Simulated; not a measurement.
```sh
dft run in.yaml --threads 2 --pin off --events-out ev --progress --plain --max-ram 4352MiB
```

```yaml
crystal:
  periodic: [false, false, false]
  atoms:
    - {symbol: C, position_ang: [-0.234640, 1.220866, -0.034879]}
    - {symbol: C, position_ang: [0.048738, -0.036225, -0.106104]}
    - {symbol: Si, position_ang: [0.070668, -1.665689, 0.686478]}
    - {symbol: Cl, position_ang: [0.816226, -3.081575, -0.485531]}
    - {symbol: H, position_ang: [-0.674725, 1.703336, 0.841024]}
    - {symbol: H, position_ang: [-0.026267, 1.859289, -0.900990]}
basis:
  gaussian: {orbitals: def2-TZVPP}
total_charge: 1
hamiltonian: {xc: {name: B3LYP}, dispersion: d4}
```

Work out the structure from the coordinates.

The species is C2H2ClSi(+). This geometry has Cs symmetry. All atoms lie on one plane. Coordination: 1 C trigonal planar; 1 C bent; 1 Si bent.

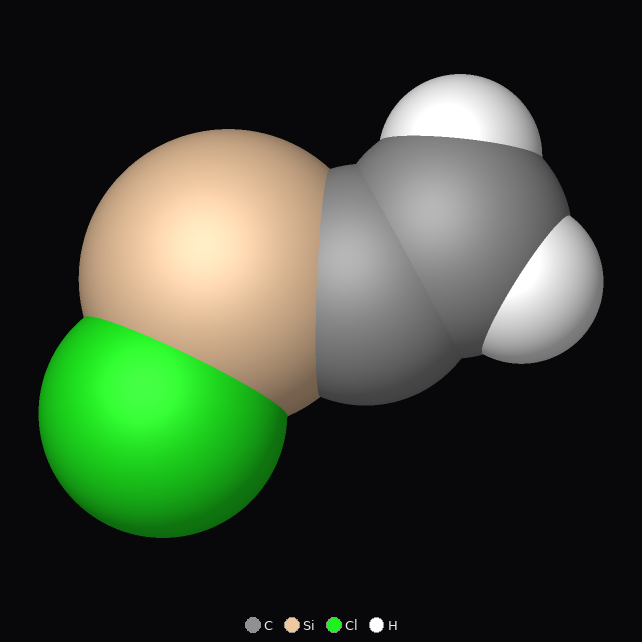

Run time: the B3LYP-D4/def2-TZVPP run behind this (6 atoms in its input) took 1.6 s on 2 threads of Intel Xeon 6975P-C. The host was shared with other jobs. The program was a development build.
